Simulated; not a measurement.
# Bands of F-SiSi-F chair monolayer along high-symmetry lines

F-SiSi-F chair monolayer, with a = 3.937 Å in the plane. The bands below were calculated with the PBE functional (a plane-wave cutoff of 420 eV and 18 × 18 × 1 k-points). Zero is the top of the valence band.

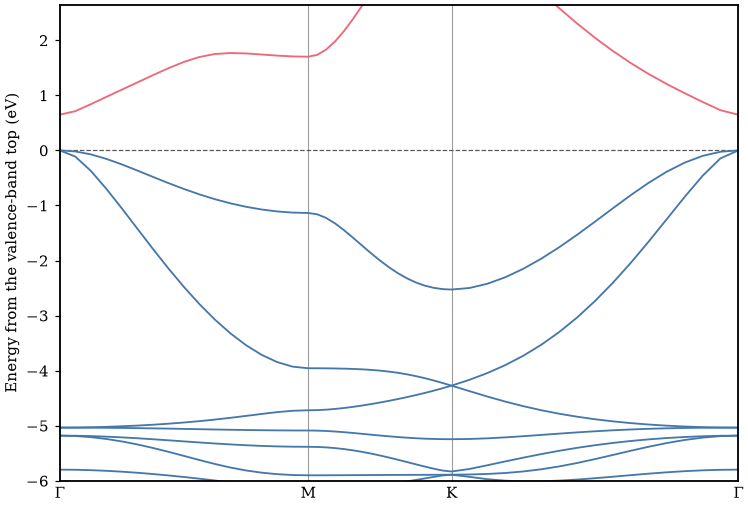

Both band edges lie at Γ on this path. The gap is 0.65 eV and direct on this path, to within 0.01 eV. Gaps from PBE tend to fall short of measured ones, often by a third or more.

| point | highest filled (eV) | lowest empty (eV) | difference (eV) |
| --- | --- | --- | --- |
| Γ | 0.00 | 0.65 | 0.65 |
| M | −1.14 | 1.70 | 2.84 |
| K | −2.53 | 4.40 | 6.93 |

Some of these levels lie outside the frame of the plot.

Run time: 12 s on 2 threads of Intel Xeon Platinum 8375C at 2.90GHz (Ice Lake), shared host (SCF, bands and DOS, PBE-D3(BJ), SiF, 4 atoms, k-mesh 18×18×1, cutoff 420 eV).
